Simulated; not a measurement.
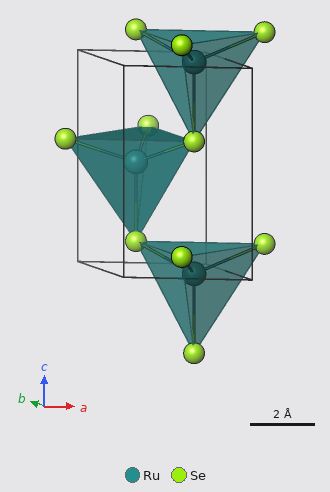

**Figure 1.** The input geometry (polyhedral view of the cell of the calculation, seen slightly off an axis; polyhedra are completed across the faces of the cell).

Run report: RuSe, single-point calculation (part 1 of 2)

- system: RuSe (P6₃mc, 4 atoms in the cell)
- method: DFT PBE+U+J, scalar-relativistic, plane waves, PAW, U = 4 eV, J = 0.5 eV on Ru atom 1 d; U = 4 eV, J = 0.5 eV on Ru atom 2 d, spin-polarised

The structure was built on a prototype by a generator; it need not be a known phase. It belongs to a series of runs on one base structure; here: random orbitals: harmonics, high filling. Figures and captions count atoms from 1; the log counts them from 0 in places.

What the program printed
```
Warning: crystal.symmetry: narrowed to the stabiliser of the occupation matrices — unitary ops 12 → 2; lowered by the specified shells (site 0, l: d), (site 1, l: d); largest admitted image defect 1.3e-9, smallest excluded 7.1e-1 — at a splitting's scale: the group the occupation matrices' own texture admits
Ru: projections on atomic orbitals take those of the free atom [Ar 3d10] 4s2 4p6 4d7 5s1, of charge +0.00 (hamiltonian.pseudopotentials.projection_atoms); the dataset's partial waves leave at most 8.1e-6 of an orbital's norm unspanned inside its sphere
Se: projections on atomic orbitals take those of the free atom [Ar] 3d10 4s2 4p4, of charge +0.00 (hamiltonian.pseudopotentials.projection_atoms); the dataset's partial waves leave at most 2.3e-6 of an orbital's norm unspanned inside its sphere
Engine: dft, x86_64-unknown-linux-gnu
Pseudopotentials: kind: paw
Pseudopotential: Ru, paw, valence charge 16, recommended cutoff 420 eV (normal), Ru.paw
Pseudopotential: Se, paw, valence charge 16, recommended cutoff 420 eV (normal), Se.paw
Functional definition: PBE
  parameter kappa = 0.804
  parameter beta = 0.06672455060314922
  exchange = pbe_x(kappa = kappa, mu = beta*pi^2/3)
  correlation = pbe_c(beta = beta)
Crystal: 4 atoms, lattice volume = 98.196 Å³
Basis set: ecut = 420 eV, 1919 PW (Γ), exchange–correlation on 60×60×90 points (8 copies of the dense FFT grid, shifted against one another)
Bands: 44, of which v1, the nominal top of the filled ones, is band 32 counted from 1 (31 counted from 0)
Symmetry: 2 space group operations
k-points: 24 of 75 (time reversal used)
Non-local potential: Ru, projectors of the file, l = 0: 3, l = 1: 2, l = 2: 2, l = 3: 1
Non-local potential: Se, projectors of the file, l = 0: 2, l = 1: 2, l = 2: 3, l = 3: 1
PAW form: soft (Blöchl's): semilocal exchange-correlation on the pseudo side does not see the compensation charge
PAW one-centre angular grid: Ru, 590 points (default); XC on 64 Gauss nodes
PAW one-centre angular grid: Se, 590 points (default); XC on 64 Gauss nodes
Initial density: superposition of atomic densities (chi_scale 0.1, normalization cell)
Starting moments: Σ|m| = 8 μB on 2 of 4 sites
Initial wavefunctions: pseudopotential atomic-orbital guess
Functional: x = pbe(κ = 0.804, μ = 0.2195149727645171), c = pbe(β = 0.06672455060314922)
SCF iter   1: F=—  HF=-22687.002447 eV  |F-HF|=—  |Δ(HF+E_count)|=         —  Δρ=6.43e-2 (↑6.43e-2 ↓5.88e-2)  dr2=6.83e0  dr2_m=2.18e0  M=7.882 μB ∫|m|=7.889 μB  β_m=0.30  ethr=3.10e-3  ⟨swp⟩=6.1  Hψ=7798  notcnv=0  defer=5
preconditioner: auto → Kerker (q_TF=auto, 2.540 Å⁻¹)  [metal: Δε(μ)=0.036 eV  Ē_g=10.374 eV  σ=0.050 eV  W_gap=0.39  n_scr=22 (ndim 8)  ℏωp=19.8 eV  f_vac=0.055  D(μ)=2.49/eV (n_scr^D=22)]
spin=Collinear: Kerker preconditioning applied to the charge; magnetization (m = ρ↑ − ρ↓) channel mixes plain (no charge-response kernel on spin).
SCF iter   2: F=—  HF=-22686.453697 eV  |F-HF|=—  |Δ(HF+E_count)|=   5.49e-1  Δρ=4.49e-2 (↑4.43e-2 ↓4.49e-2)  dr2=2.75e0  dr2_m=1.24e0  M=7.536 μB ∫|m|=7.544 μB  β_m=0.30  ethr=3.10e-3  ⟨swp⟩=2.0  Hψ=2874  notcnv=0  defer=224
SCF iter   3: F=—  HF=-22686.060002 eV  |F-HF|=—  |Δ(HF+E_count)|=   3.94e-1  Δρ=3.55e-2 (↑2.22e-2 ↓3.55e-2)  dr2=1.65e-1  dr2_m=7.19e-1  M=7.194 μB ∫|m|=7.202 μB  β_m=0.30  ethr=3.10e-3  ⟨swp⟩=2.2  Hψ=2974  notcnv=0  defer=224
SCF iter   4: F=—  HF=-22686.199578 eV  |F-HF|=—  |Δ(HF+E_count)|=   1.40e-1  Δρ=2.53e-2 (↑1.71e-2 ↓2.53e-2)  dr2=8.79e-2  dr2_m=3.85e-1  M=7.211 μB ∫|m|=7.220 μB  β_m=0.30  ethr=2.58e-4  ⟨swp⟩=2.5  Hψ=3657  notcnv=0  defer=256
SCF iter   5: F=—  HF=-22686.278621 eV  |F-HF|=—  |Δ(HF+E_count)|=   7.90e-2  Δρ=1.63e-2 (↑1.63e-2 ↓1.52e-2)  dr2=8.04e-3  dr2_m=2.21e-1  M=7.185 μB ∫|m|=7.194 μB  β_m=0.30  ethr=1.37e-4  ⟨swp⟩=2.0  Hψ=3615  notcnv=0  defer=256
SCF iter   6: F=—  HF=-22686.324214 eV  |F-HF|=—  |Δ(HF+E_count)|=   4.56e-2  Δρ=1.21e-2 (↑1.21e-2 ↓1.10e-2)  dr2=4.00e-3  dr2_m=1.20e-1  M=7.184 μB ∫|m|=7.194 μB  β_m=0.30  ethr=1.26e-5  ⟨swp⟩=2.0  Hψ=3587  notcnv=0  defer=256
Mixer restart at iter 6: flushing history
spin-set hold released at iteration 6 (site moments contracting): the magnetisation degrees of freedom join the quasi-Newton model from the next iteration; the mixer history was flushed
SCF iter   7: F=—  HF=-22686.349982 eV  |F-HF|=—  |Δ(HF+E_count)|=   2.58e-2  Δρ=8.85e-3 (↑8.85e-3 ↓8.12e-3)  dr2=2.98e-3  dr2_m=6.45e-2  M=7.184 μB ∫|m|=7.194 μB  β_m=0.65  ethr=6.25e-6  ⟨swp⟩=2.1  Hψ=3193  notcnv=0  defer=256
SCF iter   8: F=—  HF=-22686.381313 eV  |F-HF|=—  |Δ(HF+E_count)|=   3.13e-2  Δρ=3.09e-4 (↑2.51e-4 ↓3.09e-4)  dr2=7.21e-4  dr2_m=1.48e-5  M=7.185 μB ∫|m|=7.195 μB  β_m=0.82  ethr=4.66e-6  ⟨swp⟩=2.5  Hψ=3760  notcnv=0  defer=256
SCF iter   9: F=—  HF=-22686.381505 eV  |F-HF|=—  |Δ(HF+E_count)|=   1.92e-4  Δρ=1.72e-4 (↑1.55e-4 ↓1.72e-4)  dr2=3.58e-4  dr2_m=1.87e-6  M=7.185 μB ∫|m|=7.195 μB  β_m=0.91  ethr=1.13e-6  ⟨swp⟩=1.4  Hψ=2034  notcnv=0  defer=256
SCF iter  10: F=—  HF=-22686.381661 eV  |F-HF|=—  |Δ(HF+E_count)|=   1.56e-4  Δρ=9.69e-5 (↑7.11e-5 ↓9.69e-5)  dr2=6.24e-5  dr2_m=9.30e-7  M=7.186 μB ∫|m|=7.196 μB  β_m=0.79  ethr=5.59e-7  ⟨swp⟩=2.0  Hψ=3035  notcnv=0  defer=256
SCF iter  11: F=—  HF=-22686.381661 eV  |F-HF|=—  |Δ(HF+E_count)|=   3.93e-8  Δρ=5.44e-5 (↑2.85e-5 ↓5.44e-5)  dr2=7.00e-6  dr2_m=7.74e-7  M=7.186 μB ∫|m|=7.196 μB  β_m=0.90  ethr=9.74e-8  ⟨swp⟩=2.0  Hψ=3331  notcnv=0  defer=256
SCF iter  12: F=—  HF=-22686.381665 eV  |F-HF|=—  |Δ(HF+E_count)|=   4.11e-6  Δρ=1.63e-5 (↑1.36e-5 ↓1.63e-5)  dr2=1.81e-6  dr2_m=3.80e-8  M=7.186 μB ∫|m|=7.196 μB  β_m=0.95  ethr=1.09e-8  ⟨swp⟩=2.0  Hψ=2895  notcnv=0  defer=256
SCF iter  13: F=—  HF=-22686.381666 eV  |F-HF|=—  |Δ(HF+E_count)|=   5.50e-7  Δρ=1.33e-5 (↑7.38e-6 ↓1.33e-5)  dr2=9.42e-7  dr2_m=2.09e-8  M=7.186 μB ∫|m|=7.196 μB  β_m=0.95  ethr=2.82e-9  ⟨swp⟩=2.3  Hψ=2725  notcnv=0  defer=256
Mixer restart at iter 13: flushing history
SCF iter  14: F=—  HF=-22686.381980 eV  |F-HF|=—  |Δ(HF+E_count)|=         —  Δρ=1.34e-5 (↑9.73e-6 ↓1.34e-5)  dr2=1.30e-6  dr2_m=3.02e-8  M=7.186 μB ∫|m|=7.196 μB  β_m=0.95  ethr=1.47e-9  ⟨swp⟩=2.0  Hψ=2412  notcnv=0  defer=256
SCF iter  15: F=—  HF=-22687.238188 eV  |F-HF|=—  |Δ(HF+E_count)|=   8.56e-1  Δρ=2.05e-2 (↑7.83e-3 ↓2.05e-2)  dr2=4.57e-1  dr2_m=1.34e-1  M=6.296 μB ∫|m|=6.308 μB  β_m=0.05  ethr=1.47e-9  ⟨swp⟩=4.5  Hψ=4459  notcnv=0  defer=256
SCF iter  16: F=—  HF=-22687.247249 eV  |F-HF|=—  |Δ(HF+E_count)|=   9.06e-3  Δρ=2.01e-2 (↑7.76e-3 ↓2.01e-2)  dr2=4.31e-1  dr2_m=1.30e-1  M=6.278 μB ∫|m|=6.290 μB  β_m=0.02  ethr=1.47e-9  ⟨swp⟩=3.4  Hψ=5588  notcnv=0  defer=254
SCF iter  17: F=—  HF=-22687.241149 eV  |F-HF|=—  |Δ(HF+E_count)|=   6.10e-3  Δρ=1.89e-2 (↑7.31e-3 ↓1.89e-2)  dr2=3.83e-1  dr2_m=1.15e-1  M=6.287 μB ∫|m|=6.299 μB  β_m=0.03  ethr=1.47e-9  ⟨swp⟩=3.8  Hψ=5171  notcnv=0  defer=254
SCF iter  18: F=—  HF=-22687.218260 eV  |F-HF|=—  |Δ(HF+E_count)|=   2.29e-2  Δρ=1.63e-2 (↑6.58e-3 ↓1.63e-2)  dr2=2.67e-1  dr2_m=8.88e-2  M=6.323 μB ∫|m|=6.335 μB  β_m=0.04  ethr=1.47e-9  ⟨swp⟩=4.0  Hψ=6049  notcnv=0  defer=254
SCF iter  19: F=—  HF=-22687.196084 eV  |F-HF|=—  |Δ(HF+E_count)|=   2.22e-2  Δρ=1.22e-2 (↑5.79e-3 ↓1.22e-2)  dr2=1.27e-1  dr2_m=5.45e-2  M=6.363 μB ∫|m|=6.376 μB  β_m=0.06  ethr=1.47e-9  ⟨swp⟩=5.0  Hψ=7375  notcnv=0  defer=256
SCF iter  20: F=—  HF=-22687.290391 eV  |F-HF|=—  |Δ(HF+E_count)|=   9.43e-2  Δρ=7.83e-3 (↑7.83e-3 ↓7.54e-3)  dr2=8.56e-2  dr2_m=2.80e-2  M=6.284 μB ∫|m|=6.296 μB  β_m=0.15  ethr=1.47e-9  ⟨swp⟩=5.3  Hψ=7824  notcnv=0  defer=256
SCF iter  21: F=—  HF=-22687.527319 eV  |F-HF|=—  |Δ(HF+E_count)|=   2.37e-1  Δρ=1.05e-2 (↑7.28e-3 ↓1.05e-2)  dr2=1.55e-1  dr2_m=4.30e-2  M=5.766 μB ∫|m|=5.805 μB  β_m=0.30  ethr=1.47e-9  ⟨swp⟩=5.0  Hψ=8105  notcnv=0  defer=258
SCF iter  22: F=—  HF=-22687.702721 eV  |F-HF|=—  |Δ(HF+E_count)|=   1.75e-1  Δρ=6.56e-3 (↑2.85e-3 ↓6.56e-3)  dr2=5.02e-2  dr2_m=9.83e-3  M=5.193 μB ∫|m|=5.314 μB  β_m=0.42  ethr=1.47e-9  ⟨swp⟩=5.3  Hψ=8123  notcnv=0  defer=265
SCF iter  23: F=—  HF=-22687.699018 eV  |F-HF|=—  |Δ(HF+E_count)|=   3.70e-3  Δρ=5.59e-3 (↑2.26e-3 ↓5.59e-3)  dr2=2.33e-2  dr2_m=9.65e-3  M=5.257 μB ∫|m|=5.332 μB  β_m=0.71  ethr=1.47e-9  ⟨swp⟩=5.0  Hψ=7951  notcnv=0  defer=263
SCF iter  24: F=—  HF=-22687.758491 eV  |F-HF|=—  |Δ(HF+E_count)|=   5.95e-2  Δρ=4.85e-3 (↑1.51e-3 ↓4.85e-3)  dr2=7.59e-3  dr2_m=6.81e-3  M=5.039 μB ∫|m|=5.195 μB  β_m=0.86  ethr=1.47e-9  ⟨swp⟩=5.0  Hψ=7388  notcnv=0  defer=264
SCF iter  25: F=—  HF=-22687.823452 eV  |F-HF|=—  |Δ(HF+E_count)|=   6.50e-2  Δρ=5.84e-3 (↑1.94e-3 ↓5.84e-3)  dr2=1.02e-2  dr2_m=1.07e-2  M=4.853 μB ∫|m|=5.119 μB  β_m=0.93  ethr=1.47e-9  ⟨swp⟩=4.7  Hψ=7192  notcnv=0  defer=266
SCF iter  26: F=—  HF=-22687.881764 eV  |F-HF|=—  |Δ(HF+E_count)|=   5.83e-2  Δρ=5.70e-3 (↑2.14e-3 ↓5.70e-3)  dr2=1.60e-2  dr2_m=9.73e-3  M=4.702 μB ∫|m|=5.083 μB  β_m=0.96  ethr=1.47e-9  ⟨swp⟩=4.5  Hψ=6968  notcnv=0  defer=266
SCF iter  27: F=—  HF=-22687.907844 eV  |F-HF|=—  |Δ(HF+E_count)|=   2.61e-2  Δρ=4.62e-3 (↑1.18e-3 ↓4.62e-3)  dr2=8.15e-3  dr2_m=5.75e-3  M=4.701 μB ∫|m|=5.086 μB  β_m=0.35  ethr=1.47e-9  ⟨swp⟩=4.6  Hψ=6954  notcnv=0  defer=266
SCF iter  28: F=—  HF=-22687.938954 eV  |F-HF|=—  |Δ(HF+E_count)|=   3.11e-2  Δρ=4.51e-3 (↑1.12e-3 ↓4.51e-3)  dr2=5.50e-3  dr2_m=5.63e-3  M=4.694 μB ∫|m|=5.098 μB  β_m=0.99  ethr=1.47e-9  ⟨swp⟩=4.5  Hψ=6912  notcnv=0  defer=266
SCF iter  29: F=—  HF=-22687.901533 eV  |F-HF|=—  |Δ(HF+E_count)|=   3.74e-2  Δρ=5.15e-3 (↑1.42e-3 ↓5.15e-3)  dr2=8.03e-3  dr2_m=7.47e-3  M=4.706 μB ∫|m|=5.083 μB  β_m=0.23  ethr=1.47e-9  ⟨swp⟩=4.5  Hψ=6826  notcnv=0  defer=266
SCF iter  30: F=—  HF=-22687.932238 eV  |F-HF|=—  |Δ(HF+E_count)|=   3.07e-2  Δρ=4.40e-3 (↑8.62e-4 ↓4.40e-3)  dr2=4.48e-3  dr2_m=5.14e-3  M=4.707 μB ∫|m|=5.098 μB  β_m=1.00  ethr=1.47e-9  ⟨swp⟩=4.2  Hψ=6780  notcnv=0  defer=266
SCF iter  31: F=—  HF=-22687.875075 eV  |F-HF|=—  |Δ(HF+E_count)|=   5.72e-2  Δρ=5.11e-3 (↑1.40e-3 ↓5.11e-3)  dr2=7.65e-3  dr2_m=7.38e-3  M=4.693 μB ∫|m|=5.061 μB  β_m=1.00  ethr=1.47e-9  ⟨swp⟩=4.8  Hψ=7133  notcnv=0  defer=266
SCF iter  32: F=—  HF=-22687.856584 eV  |F-HF|=—  |Δ(HF+E_count)|=   1.85e-2  Δρ=5.51e-3 (↑1.51e-3 ↓5.51e-3)  dr2=9.30e-3  dr2_m=8.55e-3  M=4.697 μB ∫|m|=5.050 μB  β_m=0.14  ethr=1.47e-9  ⟨swp⟩=3.7  Hψ=6002  notcnv=0  defer=266
SCF iter  33: F=—  HF=-22687.880268 eV  |F-HF|=—  |Δ(HF+E_count)|=   2.37e-2  Δρ=5.35e-3 (↑2.17e-3 ↓5.35e-3)  dr2=1.02e-2  dr2_m=8.89e-3  M=4.700 μB ∫|m|=5.072 μB  β_m=0.27  ethr=1.47e-9  ⟨swp⟩=4.2  Hψ=6572  notcnv=0  defer=266
SCF iter  34: F=—  HF=-22687.954499 eV  |F-HF|=—  |Δ(HF+E_count)|=   7.42e-2  Δρ=3.83e-3 (↑5.22e-4 ↓3.83e-3)  dr2=4.47e-3  dr2_m=3.70e-3  M=4.663 μB ∫|m|=5.091 μB  β_m=0.97  ethr=1.47e-9  ⟨swp⟩=4.8  Hψ=7045  notcnv=0  defer=266
SCF iter  35: F=—  HF=-22688.001629 eV  |F-HF|=—  |Δ(HF+E_count)|=   4.71e-2  Δρ=3.28e-3 (↑3.93e-4 ↓3.28e-3)  dr2=3.42e-3  dr2_m=2.71e-3  M=4.674 μB ∫|m|=5.118 μB  β_m=0.98  ethr=1.47e-9  ⟨swp⟩=4.6  Hψ=7314  notcnv=0  defer=266
SCF iter  36: F=—  HF=-22688.037919 eV  |F-HF|=—  |Δ(HF+E_count)|=   3.63e-2  Δρ=3.33e-3 (↑6.06e-4 ↓3.33e-3)  dr2=3.38e-3  dr2_m=2.74e-3  M=4.717 μB ∫|m|=5.129 μB  β_m=0.99  ethr=1.47e-9  ⟨swp⟩=4.5  Hψ=6919  notcnv=0  defer=266
SCF iter  37: F=—  HF=-22688.064397 eV  |F-HF|=—  |Δ(HF+E_count)|=   2.65e-2  Δρ=4.28e-3 (↑6.24e-4 ↓4.28e-3)  dr2=5.27e-3  dr2_m=4.47e-3  M=4.798 μB ∫|m|=5.129 μB  β_m=1.00  ethr=1.47e-9  ⟨swp⟩=4.5  Hψ=6856  notcnv=0  defer=266
SCF iter  38: F=—  HF=-22688.052814 eV  |F-HF|=—  |Δ(HF+E_count)|=   1.16e-2  Δρ=3.80e-3 (↑3.55e-4 ↓3.80e-3)  dr2=4.49e-3  dr2_m=3.45e-3  M=4.767 μB ∫|m|=5.132 μB  β_m=1.00  ethr=1.47e-9  ⟨swp⟩=4.0  Hψ=6120  notcnv=0  defer=266
SCF iter  39: F=—  HF=-22688.046038 eV  |F-HF|=—  |Δ(HF+E_count)|=   6.78e-3  Δρ=3.93e-3 (↑3.49e-4 ↓3.93e-3)  dr2=3.92e-3  dr2_m=3.72e-3  M=4.756 μB ∫|m|=5.122 μB  β_m=1.00  ethr=1.47e-9  ⟨swp⟩=4.0  Hψ=6205  notcnv=0  defer=266
SCF iter  40: F=—  HF=-22688.047347 eV  |F-HF|=—  |Δ(HF+E_count)|=   1.31e-3  Δρ=4.03e-3 (↑3.74e-4 ↓4.03e-3)  dr2=4.29e-3  dr2_m=3.91e-3  M=4.759 μB ∫|m|=5.122 μB  β_m=0.50  ethr=1.47e-9  ⟨swp⟩=3.0  Hψ=4954  notcnv=0  defer=266
SCF iter  41: F=—  HF=-22688.053244 eV  |F-HF|=—  |Δ(HF+E_count)|=   5.90e-3  Δρ=3.89e-3 (↑5.35e-4 ↓3.89e-3)  dr2=4.28e-3  dr2_m=3.65e-3  M=4.775 μB ∫|m|=5.134 μB  β_m=0.38  ethr=1.47e-9  ⟨swp⟩=4.0  Hψ=6337  notcnv=0  defer=266
SCF iter  42: F=—  HF=-22688.064202 eV  |F-HF|=—  |Δ(HF+E_count)|=   1.10e-2  Δρ=3.52e-3 (↑4.88e-4 ↓3.52e-3)  dr2=3.06e-3  dr2_m=3.20e-3  M=4.776 μB ∫|m|=5.142 μB  β_m=1.00  ethr=1.47e-9  ⟨swp⟩=4.0  Hψ=6543  notcnv=0  defer=266
SCF iter  43: F=—  HF=-22688.071666 eV  |F-HF|=—  |Δ(HF+E_count)|=   7.46e-3  Δρ=3.39e-3 (↑6.05e-4 ↓3.39e-3)  dr2=3.36e-3  dr2_m=3.14e-3  M=4.802 μB ∫|m|=5.157 μB  β_m=1.00  ethr=1.47e-9  ⟨swp⟩=4.0  Hψ=6733  notcnv=0  defer=266
SCF iter  44: F=—  HF=-22688.088752 eV  |F-HF|=—  |Δ(HF+E_count)|=   1.71e-2  Δρ=3.52e-3 (↑6.22e-4 ↓3.52e-3)  dr2=3.51e-3  dr2_m=3.42e-3  M=4.844 μB ∫|m|=5.163 μB  ethr=1.47e-9  ⟨swp⟩=6.9  Hψ=12818  notcnv=0
Mixer restart at iter 44: flushing history
iteration 44: the SCF's residuals had fallen too slowly under its mixing. It goes on by minimising its free energy, and can end on another state than longer mixing would; under `scf.algorithm: density_mixing` no SCF does so, but by `scf.convergence.dm_fallback`
SCF iter  45: F=—  HF=-22688.655634 eV  |F-HF|=—  |Δ(HF+E_count)|=   5.67e-1  Δρ=3.86e-3 (↑3.86e-3 ↓2.30e-3)  dr2=7.39e-3  dr2_m=6.76e-3  M=4.390 μB ∫|m|=4.899 μB  ethr=1.47e-9  ⟨swp⟩=5.6  Hψ=17222  notcnv=0
SCF iter  46: F=—  HF=-22688.664557 eV  |F-HF|=—  |Δ(HF+E_count)|=   8.92e-3  Δρ=6.10e-4 (↑6.10e-4 ↓5.93e-4)  dr2=1.46e-3  dr2_m=3.33e-5  M=4.390 μB ∫|m|=4.911 μB  ethr=1.47e-9  ⟨swp⟩=5.7  Hψ=12146  notcnv=0
SCF iter  47: F=—  HF=-22688.664360 eV  |F-HF|=—  |Δ(HF+E_count)|=   1.97e-4  Δρ=1.99e-4 (↑1.93e-4 ↓1.99e-4)  dr2=2.11e-4  dr2_m=1.14e-5  M=4.388 μB ∫|m|=4.909 μB  ethr=1.47e-9  ⟨swp⟩=4.0  Hψ=9873  notcnv=0
SCF iter  48: F=—  HF=-22688.664538 eV  |F-HF|=—  |Δ(HF+E_count)|=   1.78e-4  Δρ=4.82e-5 (↑4.79e-5 ↓4.82e-5)  dr2=4.10e-6  dr2_m=1.25e-6  M=4.388 μB ∫|m|=4.908 μB  ethr=1.47e-9  ⟨swp⟩=4.0  Hψ=9787  notcnv=0
SCF iter  49: F=—  HF=-22688.664546 eV  |F-HF|=—  |Δ(HF+E_count)|=   7.95e-6  Δρ=1.06e-5 (↑1.06e-5 ↓8.08e-6)  dr2=2.02e-7  dr2_m=1.49e-8  M=4.388 μB ∫|m|=4.908 μB  ethr=1.47e-9  ⟨swp⟩=3.0  Hψ=7143  notcnv=0
```

The run behind this (4 atoms in its input) took 95 s (wall time) on 2 threads of Intel Xeon Platinum 8375C (Ice Lake), with a peak memory of 0.8 GiB. Launch command: `dft run input.yaml --threads 2 --pin off --max-ram 3072MiB --backend cpu --events-out ev --progress --plain --runs-dir out`. The host was shared, so the time is rough. The program was a development build.
